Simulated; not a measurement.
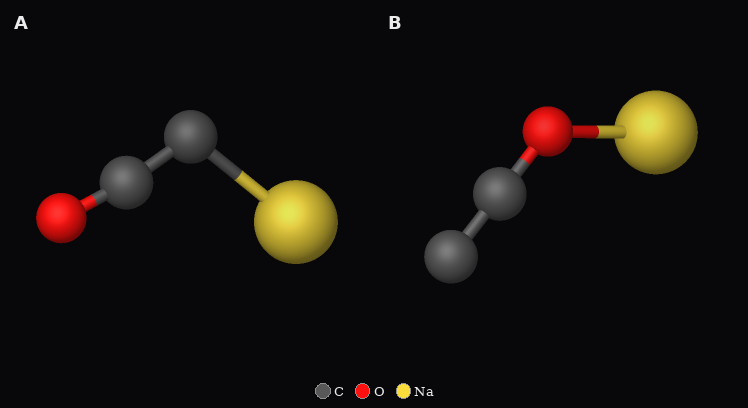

2 stationary structures of one formula. The species has charge −1 and is a spin singlet. Geometries: PBE0-D4/def2-TZVPD. Electronic energies: B3LYP-D4/def2-TZVPPD, without zero-point energy. No frequency run is at hand to confirm each as a minimum.

Which is lowest in energy, and by how much?

A is lowest (Cs); B lies 1.027 eV above it (Cs).

Run times: of two timed runs behind this (B3LYP-D4/def2-TZVPPD), the shorter took 7 s of wall time and the longer 10 s, on 2 threads of Arm Neoverse V1. Shared hosts; development build.
